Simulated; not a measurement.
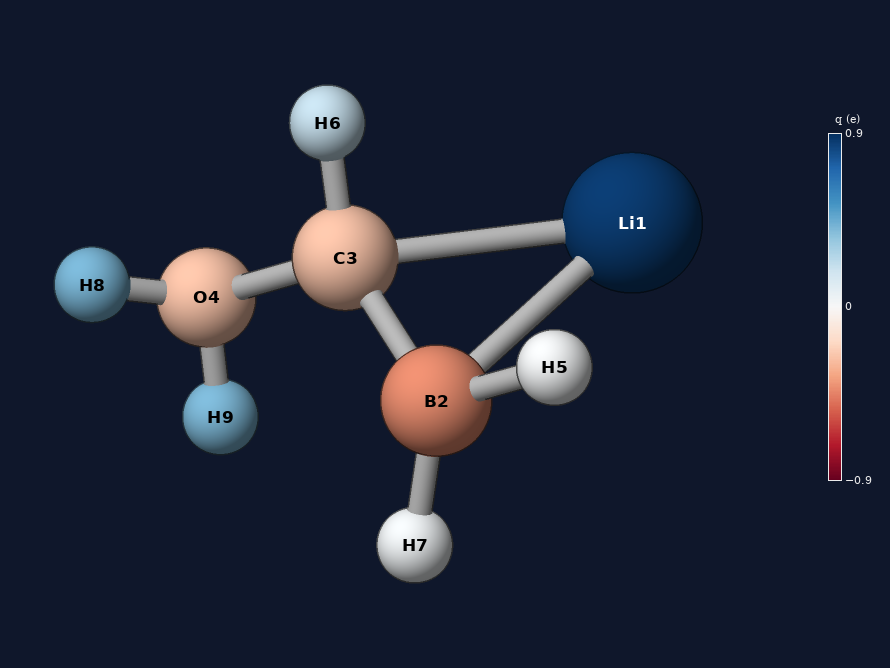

Atoms are coloured by their Mulliken charges. The species has charge +1 and is a spin singlet. Computed geometry: PBE0-D4/def2-TZVP optimisation. No frequency run is at hand to confirm it as a minimum. Level of theory: RKS PBE0-D4/def2-TZVP.

List the Mulliken charges.

```tsv
atom	value (e)
Li1	0.85
B2	−0.42
C3	−0.26
O4	−0.25
H5	0.02
H6	0.21
H7	0.03
H8	0.41
H9	0.41
```

Mulliken values depend strongly on the basis set and can even reverse the polarity of a bond.

The PBE0-D4/def2-TZVP run behind this (9 atoms in its input) took 17 s on 2 threads of Arm Neoverse V2. The host was shared with other jobs. The program was a development build.
